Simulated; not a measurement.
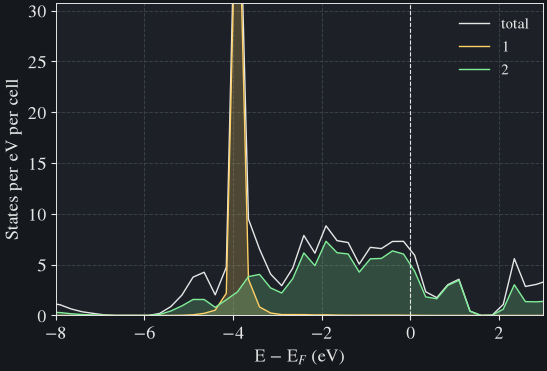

Density of states. Energies are counted from the Fermi level. The partial curves are projected on Löwdin-orthogonalised atomic shells.

The material is LuBRu$_{3}$, space group P1, 5 atoms in the cell.

Computed with an electronic-structure code: DFT with r2SCAN, PAW plane waves, no spin polarisation, 4×4×4 k mesh, 500 eV cutoff, Fermi-Dirac smearing of 0.1 eV.

**Assign each number in the legend. The candidates: Lu 4f, Ru 4d.**

1 is Lu 4f; 2 is Ru 4d.

**Metal or insulator, and how many states lie at the Fermi level?**

It is a metal. The density of states at the Fermi level isn't well fixed here: it changes fast, and within 0.3 eV it runs from 3 to 7.3 per eV and cell.

The structure was built from a prototype or by substitution, so it need not be a known phase. The atoms aren't at rest in this cell (largest force 1.2 eV/Å), so the relaxed material can differ. The cell is at −15 GPa in this functional. Spin-orbit coupling is left out, which matters for Lu. The run has no spin polarisation, and a density of states this high at the Fermi level may favour a magnetic state.

The run behind this (5 atoms in its input) took 44 s on 2 threads (processor not recorded). The command was `dft run input.yaml --threads 2 --pin off --max-ram 2560MiB --backend cpu --events-out ev --progress --plain --runs-dir out`. The program was a development build.
